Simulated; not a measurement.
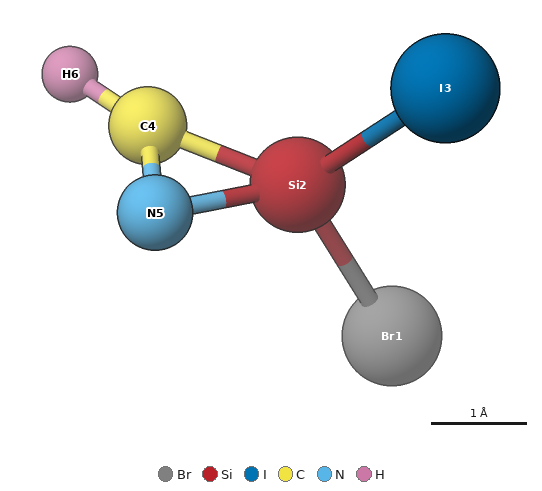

**Figure 1.** The input geometry (ball-and-stick view, seen at a tilt; atoms are numbered from 1 in the order of the input). Bond lengths as drawn: Br–Si 2.22 Å, C–H 1.13 Å, C–N 1.31 Å, C–Si 1.71 Å, I–Si 2.44 Å and N–Si 1.69 Å.

CHBrINSi: geometry relaxation

- system: CHBrINSi, SMILES Br[Si]1(I)C=N1
- method: PBE-QIDH/LANL2DZ, RKS, core potentials LANL2DZ

The atoms were displaced at random from an optimised geometry. Figures and captions count atoms from 1; the log counts them from 0 in places.

## Log
```
The last accepted step is kept in runs//last_step.txt (removed where the run ends without a failure and the disk answers)
Functional definition: PBE-QIDH
  name "PBE-QIDH"
  parameter a = 3^(-1/3)
  parameter c = 1/3
  exchange = (1 - a)*pbe_x + a*exact_x
  correlation = (1 - c)*pbe_c + c*(mp2_os + mp2_ss)
718 factors; integrals over basis functions are off by at most 2.6e-4 eV
mean field evaluation 1: about -3298.4930 eV, gradient 3.4e1 eV
mean field evaluation 2: about -3298.4950 eV, gradient 3.4e1 eV
mean field evaluation 4: about -3301.7091 eV, gradient 3.6e0 eV
mean field evaluation 8: about -3301.7567 eV, gradient 1.7e-1 eV
mean field evaluation 16: about -3301.7569 eV, gradient 8.9e-5 eV
mean field -3301.75689016 eV, -121.3373277023 hartree, gradient 3.0e-6 eV, S^2 0.000000; 0 other end points of the search recorded, 0 dependent functions left out
2 core orbitals not correlated: weight in the atoms' cores, before any rotation towards them, 1.000 or more for the frozen orbitals, at most 0.000 for the correlated occupied ones
reference -3301.75689966 eV, -121.3373280514 hartree; 14, 14 occupied and 28, 28 virtual orbitals, 718 factors
second order -9.19573832 eV of doubles, -0.00000000 eV of singles
the calculation of the forces begins
relax step   1: F+E_penalty+E_count = -3304.82213627 eV  Δ(F+E_penalty+E_count) = +0.000e0 eV  max|allowed force component| = 5.455e0 eV/Å  Δτ_max = 0.0000 Å  (44 SCF iters, accepted)
these checks for a lower state are left out or cut short: starts, cluster_reference, orbital_swaps, neighbouring_geometries, increment
718 factors; integrals over basis functions are off by at most 2.9e-4 eV
mean field -3302.21610482 eV, -121.3542035297 hartree, gradient 2.1e-6 eV, S^2 0.000000; 0 other end points of the search recorded, 0 dependent functions left out
[... from here on the field's lines of each further geometry are left out, up to the last ...]
relax step   2: F+E_penalty+E_count = -3305.36777649 eV  Δ(F+E_penalty+E_count) = -5.456e-1 eV  max|allowed force component| = 2.919e0 eV/Å  Δτ_max = 0.1973 Å  (50 SCF iters, accepted)
relax step   3: F+E_penalty+E_count = -3305.49121721 eV  Δ(F+E_penalty+E_count) = -1.234e-1 eV  max|allowed force component| = 7.280e-1 eV/Å  Δτ_max = 0.1940 Å  (50 SCF iters, accepted)
relax step   4: F+E_penalty+E_count = -3305.51708557 eV  Δ(F+E_penalty+E_count) = -2.587e-2 eV  max|allowed force component| = 9.293e-1 eV/Å  Δτ_max = 0.1461 Å  (42 SCF iters, accepted)
relax step   5: F+E_penalty+E_count = -3305.52599571 eV  Δ(F+E_penalty+E_count) = -8.910e-3 eV  max|allowed force component| = 5.898e-1 eV/Å  Δτ_max = 0.0273 Å  (43 SCF iters, accepted)
relax step   6: F+E_penalty+E_count = -3305.53242709 eV  Δ(F+E_penalty+E_count) = -6.431e-3 eV  max|allowed force component| = 1.029e-1 eV/Å  Δτ_max = 0.0138 Å  (40 SCF iters, accepted)
relax step   7: F+E_penalty+E_count = -3305.53186207 eV  Δ(F+E_penalty+E_count) = +5.650e-4 eV  max|allowed force component| = 1.717e-1 eV/Å  Δτ_max = 0.0277 Å  (42 SCF iters, rejected (line search))
relax step   8: F+E_penalty+E_count = -3305.53312696 eV  Δ(F+E_penalty+E_count) = -6.999e-4 eV  max|allowed force component| = 1.511e-2 eV/Å  Δτ_max = 0.0117 Å  (43 SCF iters, accepted)
2 core orbitals not correlated: weight in the atoms' cores, before any rotation towards them, 1.000 or more for the frozen orbitals, at most 0.000 for the correlated occupied ones
reference -3302.30394462 eV, -121.3574315827 hartree; 14, 14 occupied and 28, 28 virtual orbitals, 718 factors
second order -9.68763957 eV of doubles, -0.00000000 eV of singles
the calculation of the forces begins
relax step   9: F+E_penalty+E_count = -3305.53314820 eV  Δ(F+E_penalty+E_count) = -2.125e-5 eV  max|allowed force component| = 4.253e-3 eV/Å  Δτ_max = 0.0012 Å  (33 SCF iters, accepted)
718 factors; integrals over basis functions are off by at most 3.0e-4 eV
mean field evaluation 96: about -3302.3031 eV, gradient 7.1e-2 eV
```

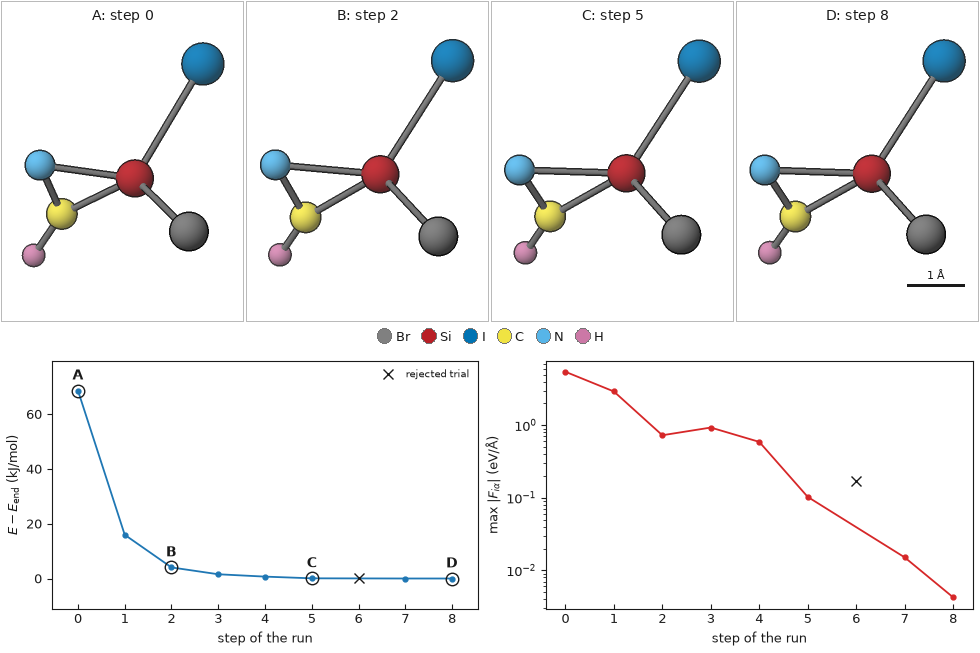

**Figure 2.** Frames of the relaxation (ball-and-stick view, seen at a tilt) above the curves, on which the letters mark them (the first geometry is step 0 here and step 1 in the log).

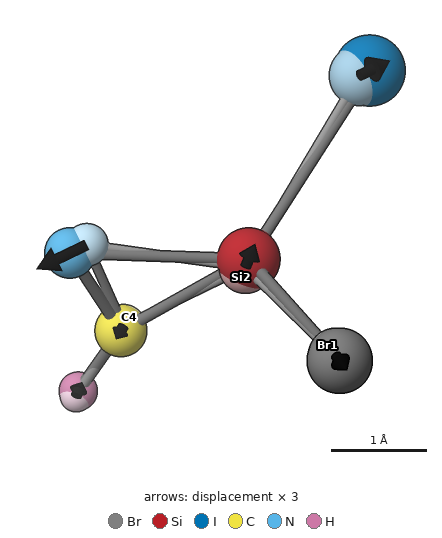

**Figure 3.** Start (faint) and end (solid) with the displacements as black arrows, magnified 3 times (ball-and-stick view, seen at a tilt). The two geometries are laid on each other by the best rigid fit. Over 8 geometry steps the energy falls by 68.6 kJ/mol. Largest force component: 5.5 eV/Å at the start, 0.0043 eV/Å at the end. The line search rejected the trial step at point 6 (counted from 0) and went back. N5 moves most after the best rigid fit: 0.20 Å. Largest moves by element: N 0.20 Å, I 0.14 Å, Si 0.09 Å, Br 0.08 Å, H 0.06 Å, C 0.06 Å. Among the contacts that change: Si2–N5 1.686 → 1.884 Å, Si2–C4 1.709 → 1.808 Å, Br1–Si2 2.215 → 2.299 Å, C4–H6 1.127 → 1.082 Å. Among the angles that change: I3–Si2–N5 111.6° → 118.4°, Br1–Si2–C4 127.4° → 121.5°, Si2–C4–N5 66.4° → 72.2°. (Atoms are counted from 1 in the order of the input.)

```
mean field -3302.30393501 eV, -121.3574312297 hartree, gradient 1.2e-6 eV, S^2 0.000000; 1 other end points of the search recorded, 0 dependent functions left out
2 core orbitals not correlated: weight in the atoms' cores, before any rotation towards them, 1.000 or more for the frozen orbitals, at most 0.000 for the correlated occupied ones
reference -3302.30394462 eV, -121.3574315827 hartree; 14, 14 occupied and 28, 28 virtual orbitals, 718 factors
second order -9.68763957 eV of doubles, -0.00000000 eV of singles
the calculation of the forces begins
Total energy: -3305.53315781 eV, -121.4761029786 hartree
Atom 0 at    -1.921547     1.679618     0.711656 Å, force    -0.000248     0.000191     0.000107 eV/Å
Atom 1 at    -0.069535     0.350209     0.413539 Å, force     0.001171     0.001413    -0.003607 eV/Å
Atom 2 at     1.578055     0.517907     2.258028 Å, force     0.000646     0.000038     0.000671 eV/Å
Atom 3 at    -0.016963    -0.925130    -0.866935 Å, force    -0.002212    -0.003551     0.002493 eV/Å
Atom 4 at     0.571579     0.155211    -1.347791 Å, force     0.000674     0.004253     0.002381 eV/Å
Atom 5 at    -0.192618    -1.899017    -1.303520 Å, force    -0.000031    -0.002345    -0.002045 eV/Å
Dipole moment:    -0.055109    -0.470048     0.187285 e Å
```

## Trajectory as extended XYZ (Å, eV, eV/Å), 9 frames, from step=1 to step=9
```
6
Properties=species:S:1:pos:R:3:forces:R:3 step=1 energy=-3304.82214
Br   -1.8459    1.6464    0.6951   -1.0980   0.6951   0.0897
Si   -0.1245    0.2920    0.3651   -0.9959   1.5009   5.4549
I     1.5382    0.5525    2.1291    0.4145  -0.0135   0.7053
C     0.0244   -0.9244   -0.8265   -1.1890  -3.5306  -2.0466
N     0.5953    0.2043   -1.1565    2.0386  -0.0304  -4.7071
H    -0.2384   -1.8920   -1.3412    0.8297   1.3784   0.5039
6
Properties=species:S:1:pos:R:3:forces:R:3 step=2 energy=-3305.36778
Br   -1.8790    1.6574    0.6828   -0.1466   0.0703   0.0919
Si   -0.0312    0.3393    0.3601   -0.3925   0.9095   2.9193
I     1.5760    0.5194    2.3052   -0.2324  -0.0358  -0.4105
C    -0.0109   -0.9270   -0.8636   -0.2903  -1.1920  -0.4946
N     0.4938    0.2045   -1.3258    0.8491  -0.2999  -2.0805
H    -0.1997   -1.9149   -1.2937    0.2126   0.5479  -0.0255
6
Properties=species:S:1:pos:R:3:forces:R:3 step=3 energy=-3305.49122
Br   -1.9572    1.6585    0.7432    0.1304  -0.0189  -0.1070
Si   -0.0786    0.3655    0.3819   -0.0005   0.1346   0.5579
I     1.5840    0.5396    2.2281   -0.1053  -0.0341   0.0170
C    -0.0326   -0.9280   -0.8671    0.5207   0.7023  -0.2726
N     0.6718    0.1306   -1.3043   -0.6102  -0.7280  -0.1393
H    -0.2384   -1.8874   -1.3167    0.0649  -0.0560  -0.0558
6
Properties=species:S:1:pos:R:3:forces:R:3 step=4 energy=-3305.51709
Br   -1.9206    1.6932    0.7282    0.0384  -0.0675  -0.0277
Si   -0.0639    0.3703    0.3913    0.0258  -0.0031   0.0090
I     1.5616    0.4950    2.2648   -0.0007   0.0270  -0.0319
C    -0.0047   -0.9369   -0.8549    0.2662   0.9293  -0.3881
N     0.5522    0.1691   -1.3789   -0.3454  -0.8062   0.4635
H    -0.1756   -1.9118   -1.2855    0.0158  -0.0796  -0.0249
6
Properties=species:S:1:pos:R:3:forces:R:3 step=5 energy=-3305.52600
Br   -1.9182    1.6745    0.7208   -0.0095   0.0066  -0.0056
Si   -0.0575    0.3627    0.3981   -0.0239   0.0188   0.0673
I     1.5683    0.5140    2.2671   -0.0024  -0.0051  -0.0295
C    -0.0246   -0.9285   -0.8631    0.3660   0.5677  -0.2654
N     0.5719    0.1612   -1.3616   -0.3082  -0.5898   0.2463
H    -0.1909   -1.9052   -1.2963   -0.0220   0.0019  -0.0132
6
Properties=species:S:1:pos:R:3:forces:R:3 step=6 energy=-3305.53243
Br   -1.9249    1.6747    0.7136    0.0125   0.0051  -0.0072
Si   -0.0641    0.3583    0.4075   -0.0219  -0.0358   0.0143
I     1.5758    0.5125    2.2604    0.0027   0.0086  -0.0084
C    -0.0143   -0.9218   -0.8695   -0.0715  -0.0784   0.1029
N     0.5735    0.1563   -1.3531    0.0437   0.0446  -0.0695
H    -0.1970   -1.9011   -1.2940    0.0344   0.0560  -0.0321
6
Properties=species:S:1:pos:R:3:forces:R:3 step=7 energy=-3305.53186 accepted=F
Br   -1.9132    1.6884    0.7171   -0.0204  -0.0170  -0.0099
Si   -0.0775    0.3366    0.4183    0.0426   0.1091   0.0045
I     1.5744    0.5283    2.2567    0.0093  -0.0203   0.0064
C    -0.0176   -0.9285   -0.8675    0.0466  -0.0433  -0.1717
N     0.5706    0.1549   -1.3461   -0.0680  -0.0630   0.1175
H    -0.1878   -1.9008   -1.3135   -0.0102   0.0345   0.0532
6
Properties=species:S:1:pos:R:3:forces:R:3 step=8 energy=-3305.53313
Br   -1.9216    1.6797    0.7120    0.0016  -0.0016  -0.0010
Si   -0.0698    0.3498    0.4133    0.0036   0.0119   0.0024
I     1.5779    0.5178    2.2581   -0.0014  -0.0005  -0.0020
C    -0.0167   -0.9247   -0.8675   -0.0019  -0.0137  -0.0049
N     0.5721    0.1559   -1.3483   -0.0079  -0.0112   0.0086
H    -0.1930   -1.8996   -1.3025    0.0060   0.0151  -0.0031
6
Properties=species:S:1:pos:R:3:forces:R:3 step=9 energy=-3305.53315
Br   -1.9215    1.6796    0.7117   -0.0002   0.0002   0.0001
Si   -0.0695    0.3502    0.4135    0.0012   0.0014  -0.0036
I     1.5781    0.5179    2.2580    0.0006   0.0000   0.0007
C    -0.0170   -0.9251   -0.8669   -0.0022  -0.0036   0.0025
N     0.5716    0.1552   -1.3478    0.0007   0.0043   0.0024
H    -0.1926   -1.8990   -1.3035    0.0000  -0.0023  -0.0020
```

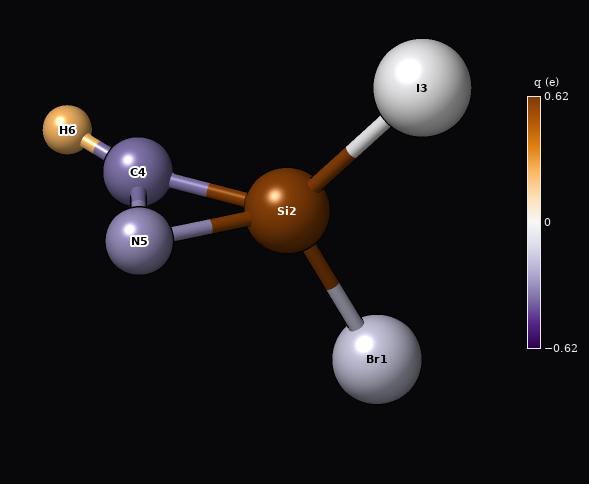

**Figure 4.** Mulliken charges, as the colour of each atom (ball-and-stick view, seen at a tilt; atoms are numbered from 1 in the order of the input). By element: Br −0.16, Si +0.59, I −0.01, C −0.36, N −0.30 and H +0.24 e.

The run was set up as follows.

## Input file
```yaml
crystal:
  periodic: [false, false, false]
  atoms:
    - {symbol: Br, position_ang: [-1.845859, 1.646430, 0.695067]}
    - {symbol: Si, position_ang: [-0.124542, 0.291995, 0.365140]}
    - {symbol: I, position_ang: [1.538168, 0.552476, 2.129086]}
    - {symbol: C, position_ang: [0.024397, -0.924385, -0.826535]}
    - {symbol: "N", position_ang: [0.595256, 0.204274, -1.156542]}
    - {symbol: H, position_ang: [-0.238450, -1.891992, -1.341238]}
basis:
  gaussian:
    orbitals: LANL2DZ.json
hamiltonian:
  xc: {name: PBE-QIDH}
relax: {}
```

Command:
```bash
dft run in.yaml --threads 1 --pin off --max-ram 2610MiB --events-out events.jsonl --progress --plain --runs-dir runs
```

## Results in brief

- outcome: converged
- total energy: −121.476103 hartree
- SCF energy: −121.357432 hartree
- basis functions: 44
- largest force: 0.005 eV/Å
- SCF solution under orbital rotations: stable
- dipole moment: 2.44 D
- hardware: 1 thread of Arm Neoverse N1, 98 GiB of memory available, shared host
- wall time: 86 s
- peak memory: 0.18 GiB
